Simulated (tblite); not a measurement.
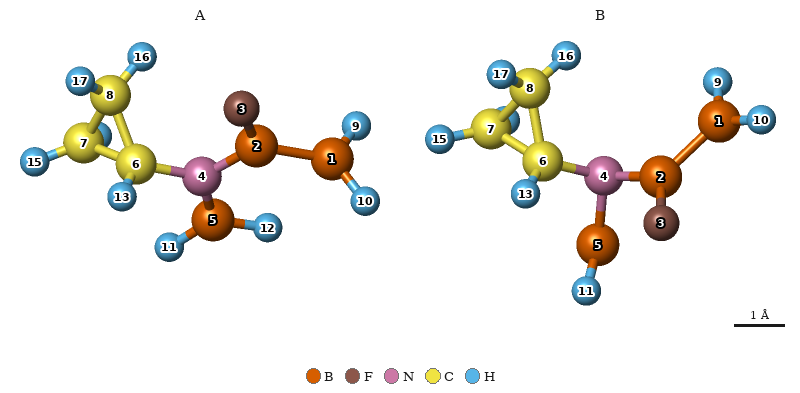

Two geometries of C3H9B3FN, drawn at one scale. One is the start of a relaxation, the other its converged end. Style: ball-and-stick. Shown at a tilt.

All numbers below come from GFN2-xTB geometry optimisation, gas phase in tblite. 

Question: Which of the two is the end point?

Answer: Structure A is the relaxed one. Over 121 geometry steps the energy falls by 2.550 eV. The F atom moves most after the best rigid fit: 2.37 Å. By element the largest moves are F 2.37 Å, H 1.81 Å, B 0.88 Å, N 0.45 Å, C 0.44 Å. Some distances before and after: B–N 1.539 → 1.404 Å, B–F 1.464 → 1.340 Å, B–N 1.526 → 1.439 Å, C–H 1.126 → 1.086 Å. Bond angles that change, for instance: B–N–C 108.3° → 120.7°, B–N–B 107.9° → 119.9°, B–N–C 109.1° → 119.3°. Groups turn about B–B by about 90°.

Cost: the GFN2-xTB geometry optimisation behind this (17 atoms in its input) took 1.2 s of wall time on one thread of Arm Neoverse N1, with a peak memory of 0.18 GiB. The host was shared, so the time is rough.
